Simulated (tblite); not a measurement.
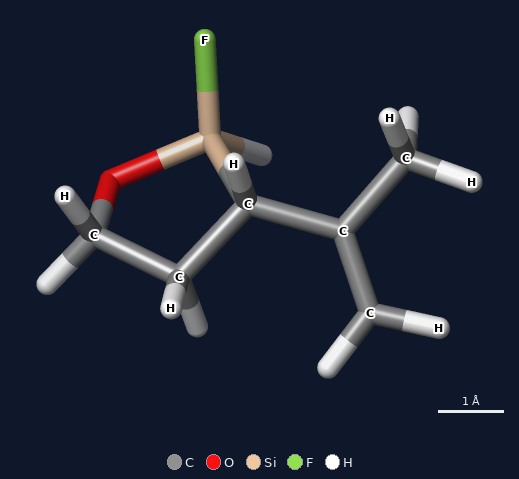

**Figure 1.** The input geometry (stick view, seen at a tilt).

**C₆H₁₁FOSi: geometry relaxation (part 1 of 4)**

C₆H₁₁FOSi, computed with GFN2-xTB geometry optimisation, gas phase (tblite 0.8.0).

It belongs to a series of runs on one base structure; here: H on C replaced by isopropenyl.

Input file
```
{"job": {"kind": "relax", "xc": "GFN2-xTB", "basis": "xTB"}, "charge": 0, "multiplicity": 1}
C     -1.747600    -1.507000    -0.135200
C     -1.350300    -0.228700     0.009100
C     -2.324500     0.821900     0.452400
C      0.060400     0.266000    -0.292500
C      1.089600    -0.764200    -0.841700
C      2.485100    -0.140700    -0.679100
O      2.616800     0.399000     0.650800
Si     1.124000     0.930400     1.210500
F      1.078100     2.521600     1.186900
H     -1.106800    -2.301200    -0.469600
H     -2.786100    -1.796400     0.071600
H     -2.066700     1.235500     1.427000
H     -2.364000     1.641800    -0.271900
H     -3.347500     0.428600     0.529200
H     -0.012700     1.096300    -0.998900
H      1.060300    -1.699200    -0.265700
H      0.889000    -0.999600    -1.895000
H      2.656100     0.661600    -1.401100
H      3.269400    -0.891600    -0.817600
H      0.772200     0.336600     2.527700
```

The first line tells a small driver script what to run in tblite; the rest is the geometry in Å.

Machine: 1 CPU thread, shared host.

Run as:
```bash
OMP_NUM_THREADS=1 python <driver script> task.json out
```

What the program printed
```
step      E/eV     max force
  0    -790.85544    1.658
  1    -790.95267    0.906
  2    -790.99112    0.626
  3    -791.01611    0.575
  4    -791.03588    0.266
  5    -791.04247    0.248
  6    -791.05498    0.246
  7    -791.06116    0.276
  8    -791.06727    0.195
  9    -791.07122    0.133
 10    -791.07473    0.111
 11    -791.07740    0.127
 12    -791.07939    0.097
 13    -791.08079    0.069
 14    -791.08200    0.079
 15    -791.08317    0.073
 16    -791.08420    0.058
 17    -791.08494    0.057
 18    -791.08546    0.040
 19    -791.08589    0.049
 20    -791.08634    0.047
 21    -791.08683    0.061
 22    -791.08740    0.061
 23    -791.08809    0.058
 24    -791.08883    0.060
 25    -791.08945    0.055
 26    -791.08982    0.040
 27    -791.09003    0.029
 28    -791.09021    0.034
 29    -791.09044    0.038
 30    -791.09070    0.033
 31    -791.09095    0.038
 32    -791.09119    0.032
 33    -791.09144    0.041
 34    -791.09167    0.035
 35    -791.09185    0.030
 36    -791.09198    0.026
 37    -791.09210    0.023
 38    -791.09222    0.028
 39    -791.09233    0.022
 40    -791.09239    0.014
 41    -791.09243    0.014
 42    -791.09247    0.015
 43    -791.09252    0.016
 44    -791.09257    0.017
 45    -791.09262    0.015
 46    -791.09266    0.015
 47    -791.09270    0.016
 48    -791.09274    0.013
 49    -791.09278    0.014
 50    -791.09282    0.014
 51    -791.09287    0.017
 52    -791.09292    0.021
 53    -791.09298    0.018
 54    -791.09303    0.017
 55    -791.09307    0.014
 56    -791.09310    0.012
 57    -791.09314    0.016
 58    -791.09317    0.014
 59    -791.09319    0.011
 60    -791.09321    0.009
```

Trajectory as extended XYZ (Å, eV, eV/Å), 41 of the 61 frames kept, from step=0 to step=60
```
20
Properties=species:S:1:pos:R:3:forces:R:3 step=0 energy=-790.85544
C    -1.7476   -1.5070   -0.1352   -0.2000   1.0270   0.2110
C    -1.3503   -0.2287    0.0091    0.2580  -1.0790  -0.3750
C    -2.3245    0.8219    0.4524   -0.4010   0.1230  -0.1420
C     0.0604    0.2660   -0.2925    0.3800  -0.4200   0.8820
C     1.0896   -0.7642   -0.8417   -0.3420   0.2620  -0.1710
C     2.4851   -0.1407   -0.6791   -0.0730  -0.2020   0.4500
O     2.6168    0.3990    0.6508   -1.5920   0.2650  -0.2780
Si    1.1240    0.9304    1.2105    0.3260  -1.5990  -0.2940
F     1.0781    2.5216    1.1869    0.0550   0.5540   0.2040
H    -1.1068   -2.3012   -0.4696    0.0600   0.0510   0.0050
H    -2.7861   -1.7964    0.0716    0.6340   0.1960  -0.0740
H    -2.0667    1.2355    1.4270    0.1850   0.0100  -0.0740
H    -2.3640    1.6418   -0.2719    0.1560  -0.0570   0.1480
H    -3.3475    0.4286    0.5292    0.3690  -0.0700  -0.0340
H    -0.0127    1.0963   -0.9989   -0.0820  -0.0140  -0.1120
H     1.0603   -1.6992   -0.2657   -0.0640   0.3400  -0.0610
H     0.8890   -0.9996   -1.8950    0.1070   0.0220   0.1950
H     2.6561    0.6616   -1.4011   -0.0970   0.0550   0.0230
H     3.2694   -0.8916   -0.8176   -0.0240   0.0530   0.1370
H     0.7722    0.3366    2.5277    0.3460   0.4830  -0.6400
20
Properties=species:S:1:pos:R:3:forces:R:3 step=2 energy=-790.99112
C    -1.7525   -1.4984   -0.1338    0.4380   0.4040  -0.0640
C    -1.3398   -0.2374    0.0022   -0.1320  -0.1990   0.0260
C    -2.3296    0.8222    0.4479    0.2980  -0.0670  -0.0310
C     0.0691    0.2550   -0.2700   -0.0820   0.0570  -0.1090
C     1.0812   -0.7574   -0.8450    0.0040  -0.0130   0.0340
C     2.4803   -0.1450   -0.6690   -0.2160   0.0170  -0.1630
O     2.5706    0.4053    0.6408   -0.1540  -0.0830  -0.2240
Si    1.1281    0.8936    1.2027   -0.4930   0.3850   0.0100
F     1.0803    2.5278    1.1943    0.0540  -0.5360   0.1830
H    -1.1081   -2.2951   -0.4675    0.0150   0.0640   0.0310
H    -2.7675   -1.7895    0.0697   -0.0310   0.0690   0.0330
H    -2.0604    1.2352    1.4231    0.1380  -0.0390  -0.1390
H    -2.3586    1.6409   -0.2681    0.1070   0.0530   0.0020
H    -3.3380    0.4250    0.5281    0.0640  -0.1580  -0.0320
H    -0.0153    1.0916   -0.9980   -0.0110  -0.2930   0.2950
H     1.0577   -1.6878   -0.2680   -0.0760   0.1520  -0.0190
H     0.8918   -0.9987   -1.8903   -0.0120   0.0330  -0.0340
H     2.6524    0.6615   -1.3984   -0.0940  -0.0950   0.1330
H     3.2688   -0.8902   -0.8117   -0.0390   0.0350   0.2250
H     0.7841    0.3521    2.5079    0.2240   0.2130  -0.1560
20
Properties=species:S:1:pos:R:3:forces:R:3 step=3 energy=-791.01611
C    -1.7466   -1.4939   -0.1354    0.1420   0.1120  -0.0330
C    -1.3386   -0.2384    0.0016    0.0060   0.0680   0.0510
C    -2.3249    0.8206    0.4462    0.1650  -0.0480  -0.0290
C     0.0696    0.2533   -0.2667   -0.1660   0.0040  -0.1690
C     1.0794   -0.7560   -0.8449   -0.0170  -0.0260  -0.0430
C     2.4751   -0.1455   -0.6696   -0.1410  -0.0420  -0.1750
O     2.5565    0.4053    0.6343    0.0600  -0.0590  -0.0780
Si    1.1203    0.8921    1.2010   -0.4330   0.3730  -0.0670
F     1.0818    2.5190    1.1993    0.0300  -0.3400   0.1730
H    -1.1088   -2.2916   -0.4661    0.1160  -0.0260  -0.0150
H    -2.7632   -1.7864    0.0698    0.0110   0.0840   0.0170
H    -2.0564    1.2343    1.4196    0.1480  -0.0330  -0.0870
H    -2.3554    1.6416   -0.2672    0.1030   0.0380  -0.0140
H    -3.3348    0.4213    0.5273    0.1180  -0.1190  -0.0370
H    -0.0162    1.0850   -0.9923   -0.0170  -0.1650   0.2010
H     1.0558   -1.6822   -0.2689   -0.0720   0.0280   0.0410
H     0.8923   -0.9979   -1.8898   -0.0440   0.0320  -0.0580
H     2.6498    0.6596   -1.3953   -0.0820  -0.0390   0.0430
H     3.2681   -0.8893   -0.8062   -0.0780   0.0470   0.2120
H     0.7910    0.3597    2.5001    0.1530   0.1100   0.0660
20
Properties=species:S:1:pos:R:3:forces:R:3 step=4 energy=-791.03588
C    -1.7408   -1.4891   -0.1372    0.0140  -0.0670  -0.0180
C    -1.3354   -0.2363    0.0018    0.0070   0.0310   0.0160
C    -2.3184    0.8182    0.4436    0.0290   0.0480  -0.0160
C     0.0667    0.2505   -0.2657   -0.0980  -0.0750  -0.1390
C     1.0765   -0.7548   -0.8466   -0.0810  -0.0770  -0.0730
C     2.4673   -0.1476   -0.6732   -0.0510  -0.0240  -0.0580
O     2.5422    0.4047    0.6268    0.0420   0.0300   0.1020
Si    1.1046    0.8957    1.1968   -0.1100   0.0050  -0.1510
F     1.0839    2.5054    1.2083   -0.0100   0.1230   0.1550
H    -1.1064   -2.2890   -0.4652    0.1510  -0.0460  -0.0320
H    -2.7571   -1.7809    0.0700   -0.0040   0.0720   0.0130
H    -2.0489    1.2328    1.4145    0.1440  -0.0180  -0.0170
H    -2.3497    1.6430   -0.2665    0.0880   0.0120  -0.0250
H    -3.3282    0.4153    0.5256    0.1450  -0.0770  -0.0380
H    -0.0176    1.0758   -0.9832   -0.0430   0.0730  -0.0130
H     1.0522   -1.6763   -0.2688   -0.0680  -0.0750   0.0690
H     0.8918   -0.9964   -1.8904   -0.0850   0.0120  -0.1030
H     2.6455    0.6574   -1.3918   -0.0600   0.0270  -0.0830
H     3.2654   -0.8872   -0.7962   -0.0830   0.0100   0.1530
H     0.8013    0.3697    2.4943    0.0740   0.0160   0.2550
20
Properties=species:S:1:pos:R:3:forces:R:3 step=6 energy=-791.05498
C    -1.7331   -1.4891   -0.1404   -0.0580  -0.1130   0.0090
C    -1.3333   -0.2357    0.0016   -0.0130  -0.1010  -0.0970
C    -2.3092    0.8195    0.4402    0.0190   0.0190   0.0010
C     0.0591    0.2429   -0.2738    0.0530   0.0300  -0.0440
C     1.0678   -0.7599   -0.8530   -0.0280  -0.0560  -0.0410
C     2.4560   -0.1494   -0.6777    0.0030   0.0510   0.1200
O     2.5282    0.4064    0.6252   -0.0680   0.0360   0.0000
Si    1.0841    0.8960    1.1861    0.1210  -0.0790   0.1960
F     1.0847    2.5035    1.2285   -0.0560   0.1770   0.1010
H    -1.0940   -2.2886   -0.4661    0.0660   0.0030  -0.0090
H    -2.7514   -1.7709    0.0710    0.0070  -0.0140  -0.0010
H    -2.0310    1.2303    1.4088    0.1000   0.0060   0.0370
H    -2.3379    1.6453   -0.2679    0.0510   0.0080  -0.0400
H    -3.3118    0.4040    0.5214    0.0540   0.0020  -0.0070
H    -0.0227    1.0737   -0.9776   -0.0590   0.1630  -0.1750
H     1.0434   -1.6757   -0.2645   -0.0630  -0.0800  -0.0190
H     0.8847   -0.9948   -1.8987   -0.0850  -0.0460  -0.0670
H     2.6367    0.6568   -1.3948   -0.0460  -0.0170  -0.0850
H     3.2573   -0.8855   -0.7759   -0.0460  -0.0350   0.0390
H     0.8172    0.3818    2.5046    0.0480   0.0450   0.0810
20
Properties=species:S:1:pos:R:3:forces:R:3 step=8 energy=-791.06727
C    -1.7295   -1.4953   -0.1424    0.0000  -0.0150   0.0050
C    -1.3327   -0.2404   -0.0043    0.0390  -0.0260  -0.1080
C    -2.3000    0.8211    0.4378    0.0580  -0.0470  -0.0120
C     0.0558    0.2410   -0.2840    0.0760   0.1390   0.0470
C     1.0604   -0.7667   -0.8599    0.0240   0.0560   0.0190
C     2.4476   -0.1483   -0.6759   -0.0050  -0.0060   0.0380
O     2.5167    0.4098    0.6249   -0.0600   0.0390  -0.0450
Si    1.0747    0.8963    1.1895    0.0700   0.0620   0.1710
F     1.0815    2.5103    1.2499   -0.0750  -0.0200   0.0620
H    -1.0807   -2.2888   -0.4676   -0.0330   0.0030   0.0080
H    -2.7485   -1.7655    0.0720   -0.0160  -0.1140  -0.0030
H    -2.0115    1.2285    1.4064    0.0470  -0.0130  -0.0090
H    -2.3259    1.6474   -0.2715    0.0250  -0.0260  -0.0060
H    -3.2969    0.3962    0.5179   -0.0280   0.0760   0.0310
H    -0.0299    1.0813   -0.9834   -0.0200   0.0240  -0.1050
H     1.0329   -1.6806   -0.2630   -0.0520  -0.0030  -0.1140
H     0.8741   -0.9966   -1.9089   -0.0280  -0.0600   0.0420
H     2.6273    0.6545   -1.4018   -0.0320  -0.0880   0.0020
H     3.2482   -0.8861   -0.7584   -0.0130  -0.0260  -0.0260
H     0.8315    0.3927    2.5195    0.0230   0.0440   0.0060
20
Properties=species:S:1:pos:R:3:forces:R:3 step=9 energy=-791.07122
C    -1.7288   -1.4982   -0.1428    0.0270   0.0350  -0.0040
C    -1.3316   -0.2426   -0.0089    0.0470   0.0240  -0.0620
C    -2.2958    0.8207    0.4368    0.0490  -0.0490  -0.0190
C     0.0565    0.2438   -0.2865    0.0400   0.1170   0.0480
C     1.0585   -0.7678   -0.8618    0.0120   0.0840   0.0350
C     2.4450   -0.1480   -0.6744   -0.0110  -0.0410  -0.0180
O     2.5122    0.4119    0.6243   -0.0070   0.0390  -0.0350
Si    1.0740    0.8978    1.1948   -0.0010   0.0850   0.0530
F     1.0785    2.5129    1.2583   -0.0720  -0.0530   0.0570
H    -1.0769   -2.2890   -0.4680   -0.0540  -0.0160   0.0070
H    -2.7482   -1.7667    0.0722   -0.0020  -0.1230  -0.0070
H    -2.0040    1.2276    1.4057    0.0340  -0.0290  -0.0400
H    -2.3215    1.6474   -0.2730    0.0200  -0.0390   0.0110
H    -3.2927    0.3956    0.5176   -0.0330   0.0910   0.0390
H    -0.0327    1.0850   -0.9884    0.0080  -0.0360  -0.0420
H     1.0282   -1.6828   -0.2651   -0.0470   0.0300  -0.1200
H     0.8697   -0.9987   -1.9114   -0.0030  -0.0380   0.0790
H     2.6235    0.6518   -1.4044   -0.0180  -0.0890   0.0230
H     3.2447   -0.8870   -0.7535    0.0000  -0.0200  -0.0310
H     0.8364    0.3969    2.5253    0.0120   0.0280   0.0250
20
Properties=species:S:1:pos:R:3:forces:R:3 step=10 energy=-791.07473
C    -1.7279   -1.5002   -0.1433    0.0390   0.0590  -0.0140
C    -1.3297   -0.2441   -0.0141    0.0290   0.0520   0.0030
C    -2.2915    0.8194    0.4355    0.0200  -0.0290  -0.0190
C     0.0580    0.2485   -0.2876   -0.0090   0.0530   0.0240
C     1.0570   -0.7670   -0.8628   -0.0130   0.0780   0.0370
C     2.4427   -0.1486   -0.6731   -0.0080  -0.0560  -0.0460
O     2.5082    0.4147    0.6231    0.0460   0.0390  -0.0150
Si    1.0737    0.9003    1.2005   -0.0540   0.0640  -0.0620
F     1.0743    2.5147    1.2668   -0.0660  -0.0380   0.0550
H    -1.0747   -2.2895   -0.4682   -0.0570  -0.0340   0.0020
H    -2.7478   -1.7702    0.0723    0.0320  -0.1020  -0.0120
H    -1.9968    1.2263    1.4043    0.0290  -0.0420  -0.0580
H    -2.3173    1.6465   -0.2740    0.0170  -0.0370   0.0160
H    -3.2897    0.3971    0.5181   -0.0250   0.0890   0.0410
H    -0.0350    1.0878   -0.9938    0.0350  -0.0650   0.0130
H     1.0231   -1.6841   -0.2695   -0.0430   0.0470  -0.0910
H     0.8658   -1.0014   -1.9119    0.0120  -0.0020   0.0890
H     2.6199    0.6477   -1.4063    0.0020  -0.0660   0.0190
H     3.2418   -0.8883   -0.7500    0.0100  -0.0200  -0.0280
H     0.8408    0.4010    2.5310    0.0030   0.0110   0.0450
20
Properties=species:S:1:pos:R:3:forces:R:3 step=12 energy=-791.07939
C    -1.7252   -1.5003   -0.1447    0.0200   0.0070  -0.0230
C    -1.3262   -0.2439   -0.0203   -0.0320   0.0130   0.0660
C    -2.2856    0.8168    0.4329   -0.0370   0.0280  -0.0010
C     0.0594    0.2559   -0.2877   -0.0510  -0.0550  -0.0160
C     1.0540   -0.7624   -0.8622   -0.0240   0.0010   0.0150
C     2.4395   -0.1518   -0.6726    0.0170  -0.0140  -0.0060
O     2.5043    0.4206    0.6204    0.0560   0.0340   0.0030
Si    1.0711    0.9049    1.2049   -0.0300  -0.0210  -0.0900
F     1.0650    2.5163    1.2811   -0.0560   0.0270   0.0450
H    -1.0749   -2.2920   -0.4684   -0.0200  -0.0400  -0.0110
H    -2.7442   -1.7796    0.0715    0.0710  -0.0270  -0.0140
H    -1.9854    1.2224    1.3995    0.0360  -0.0250  -0.0240
H    -2.3107    1.6438   -0.2748    0.0110   0.0050  -0.0130
H    -3.2870    0.4038    0.5210   -0.0190   0.0510   0.0310
H    -0.0360    1.0884   -1.0004    0.0460  -0.0230   0.0340
H     1.0140   -1.6834   -0.2792   -0.0370   0.0140   0.0190
H     0.8614   -1.0043   -1.9082    0.0070   0.0570   0.0190
H     2.6157    0.6392   -1.4084    0.0370  -0.0070  -0.0250
H     3.2387   -0.8914   -0.7468    0.0070  -0.0310  -0.0120
H     0.8470    0.4075    2.5395   -0.0010   0.0070   0.0020
20
Properties=species:S:1:pos:R:3:forces:R:3 step=14 energy=-791.08200
C    -1.7222   -1.5000   -0.1471   -0.0030  -0.0490  -0.0100
C    -1.3265   -0.2434   -0.0198   -0.0370  -0.0360   0.0120
C    -2.2846    0.8170    0.4315   -0.0260   0.0300   0.0130
C     0.0573    0.2568   -0.2882   -0.0070  -0.0370   0.0070
C     1.0513   -0.7599   -0.8608    0.0110  -0.0430  -0.0030
C     2.4388   -0.1542   -0.6726    0.0180   0.0250   0.0240
O     2.5049    0.4261    0.6184   -0.0060   0.0260  -0.0160
Si    1.0680    0.9063    1.2025    0.0360  -0.0190   0.0160
F     1.0562    2.5178    1.2917   -0.0510   0.0060   0.0230
H    -1.0765   -2.2956   -0.4692    0.0270  -0.0170  -0.0210
H    -2.7378   -1.7866    0.0701    0.0150   0.0020  -0.0010
H    -1.9769    1.2189    1.3956    0.0300   0.0180   0.0270
H    -2.3065    1.6429   -0.2762    0.0040   0.0310  -0.0280
H    -3.2873    0.4108    0.5248   -0.0340   0.0210   0.0210
H    -0.0336    1.0870   -1.0016    0.0160   0.0210   0.0090
H     1.0066   -1.6820   -0.2831   -0.0220  -0.0270   0.0710
H     0.8597   -1.0019   -1.9052   -0.0040   0.0580  -0.0490
H     2.6160    0.6339   -1.4109    0.0440   0.0000  -0.0330
H     3.2374   -0.8951   -0.7459   -0.0130  -0.0240   0.0050
H     0.8504    0.4119    2.5428    0.0010   0.0140  -0.0660
20
Properties=species:S:1:pos:R:3:forces:R:3 step=15 energy=-791.08317
C    -1.7207   -1.5010   -0.1485   -0.0090  -0.0510   0.0010
C    -1.3277   -0.2439   -0.0189   -0.0180  -0.0380  -0.0270
C    -2.2848    0.8180    0.4312   -0.0030   0.0130   0.0140
C     0.0558    0.2560   -0.2885    0.0220  -0.0060   0.0240
C     1.0502   -0.7599   -0.8602    0.0230  -0.0390  -0.0060
C     2.4391   -0.1548   -0.6722    0.0070   0.0220   0.0130
O     2.5057    0.4294    0.6173   -0.0280   0.0210  -0.0290
Si    1.0672    0.9068    1.2011    0.0440   0.0030   0.0460
F     1.0505    2.5187    1.2974   -0.0450  -0.0180   0.0090
H    -1.0764   -2.2980   -0.4702    0.0440  -0.0020  -0.0230
H    -2.7344   -1.7899    0.0695   -0.0290   0.0000   0.0070
H    -1.9721    1.2176    1.3944    0.0170   0.0350   0.0320
H    -2.3044    1.6433   -0.2776   -0.0010   0.0240  -0.0170
H    -3.2884    0.4148    0.5272   -0.0330   0.0170   0.0160
H    -0.0318    1.0868   -1.0017   -0.0020   0.0200   0.0070
H     1.0025   -1.6820   -0.2829   -0.0070  -0.0280   0.0640
H     0.8588   -0.9991   -1.9050   -0.0020   0.0430  -0.0530
H     2.6175    0.6314   -1.4131    0.0390  -0.0100  -0.0220
H     3.2365   -0.8976   -0.7454   -0.0200  -0.0120   0.0170
H     0.8520    0.4142    2.5429    0.0000   0.0080  -0.0730
20
Properties=species:S:1:pos:R:3:forces:R:3 step=16 energy=-791.08420
C    -1.7195   -1.5030   -0.1498   -0.0110  -0.0350   0.0100
C    -1.3292   -0.2451   -0.0186    0.0040  -0.0260  -0.0500
C    -2.2851    0.8192    0.4312    0.0180  -0.0070   0.0110
C     0.0548    0.2552   -0.2885    0.0360   0.0160   0.0290
C     1.0496   -0.7606   -0.8598    0.0200  -0.0200  -0.0050
C     2.4394   -0.1551   -0.6718   -0.0070   0.0060  -0.0070
O     2.5061    0.4329    0.6158   -0.0280   0.0170  -0.0360
Si    1.0671    0.9073    1.2005    0.0300   0.0200   0.0400
F     1.0443    2.5193    1.3030   -0.0380  -0.0300  -0.0030
H    -1.0754   -2.3004   -0.4716    0.0470   0.0130  -0.0210
H    -2.7318   -1.7931    0.0690   -0.0570  -0.0060   0.0100
H    -1.9671    1.2171    1.3938    0.0010   0.0410   0.0200
H    -2.3024    1.6440   -0.2792   -0.0050   0.0060   0.0030
H    -3.2900    0.4189    0.5298   -0.0180   0.0190   0.0120
H    -0.0302    1.0870   -1.0016   -0.0150   0.0060   0.0150
H     0.9985   -1.6827   -0.2816    0.0120  -0.0150   0.0370
H     0.8578   -0.9956   -1.9058    0.0040   0.0240  -0.0350
H     2.6195    0.6289   -1.4155    0.0300  -0.0220  -0.0080
H     3.2352   -0.9001   -0.7444   -0.0220  -0.0010   0.0280
H     0.8534    0.4164    2.5421   -0.0020  -0.0070  -0.0520
20
Properties=species:S:1:pos:R:3:forces:R:3 step=18 energy=-791.08546
C    -1.7187   -1.5067   -0.1509   -0.0110   0.0060   0.0100
C    -1.3305   -0.2474   -0.0205    0.0140   0.0020  -0.0180
C    -2.2844    0.8201    0.4316    0.0260  -0.0190   0.0020
C     0.0550    0.2548   -0.2873    0.0050   0.0020   0.0040
C     1.0494   -0.7620   -0.8595   -0.0040   0.0160  -0.0020
C     2.4392   -0.1555   -0.6719   -0.0120  -0.0170  -0.0240
O     2.5056    0.4381    0.6123    0.0050   0.0190  -0.0240
Si    1.0681    0.9088    1.2009   -0.0120   0.0110  -0.0150
F     1.0349    2.5191    1.3096   -0.0260  -0.0030  -0.0110
H    -1.0720   -2.3023   -0.4744    0.0190   0.0300  -0.0090
H    -2.7315   -1.7972    0.0689   -0.0330  -0.0070   0.0010
H    -1.9612    1.2184    1.3936   -0.0140   0.0250  -0.0150
H    -2.3002    1.6448   -0.2806   -0.0050  -0.0200   0.0280
H    -3.2921    0.4249    0.5334    0.0210   0.0180   0.0080
H    -0.0291    1.0874   -1.0006   -0.0180  -0.0100   0.0270
H     0.9945   -1.6838   -0.2786    0.0320   0.0170  -0.0160
H     0.8570   -0.9905   -1.9080    0.0110  -0.0050   0.0120
H     2.6234    0.6246   -1.4189    0.0160  -0.0270  -0.0050
H     3.2326   -0.9031   -0.7416   -0.0060  -0.0020   0.0370
H     0.8550    0.4182    2.5394   -0.0070  -0.0360   0.0110
```

Timing: the GFN2-xTB geometry optimisation behind this (20 atoms in its input) took 0.49 s of wall time on one thread of Arm Neoverse V1, with a peak memory of 0.18 GiB. The machine was shared with other jobs.
